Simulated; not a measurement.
```sh
dft run in.yaml --threads 2 --pin off --events-out ev --progress --plain --max-ram 4352MiB
```

```yaml
crystal:
  periodic: [false, false, false]
  atoms:
    - {symbol: C, position_ang: [-0.862544, -0.943699, -0.154283]}
    - {symbol: Si, position_ang: [0.370223, 0.155119, 0.103791]}
    - {symbol: F, position_ang: [0.657024, 1.786012, -0.043374]}
    - {symbol: H, position_ang: [-1.863361, -0.719833, -0.532174]}
    - {symbol: H, position_ang: [1.698658, -0.277599, 0.626041]}
basis:
  gaussian: {orbitals: "def2-TZVPPD.json"}
total_charge: -1
hamiltonian: {xc: {name: wB97M-V}}
```

Work out the structure from the coordinates.

It has 5 atoms: 1 carbon, 2 hydrogen, 1 fluorine and 1 silicon (CH₂FSi⁻). The point group is Cs. All atoms lie on one plane. Coordination: 1 C bent; 1 Si trigonal planar.

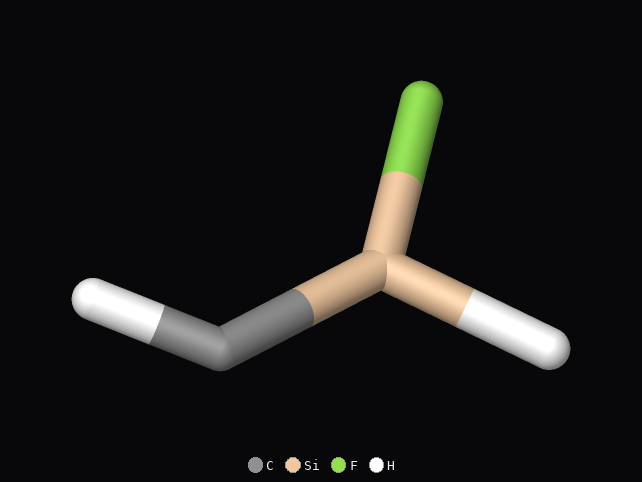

The wB97M-V/def2-TZVPPD run behind this (5 atoms in its input) took 7 s (wall time) on 2 threads of Arm Neoverse V1. The host was shared, so the time is rough. The program was a development build.
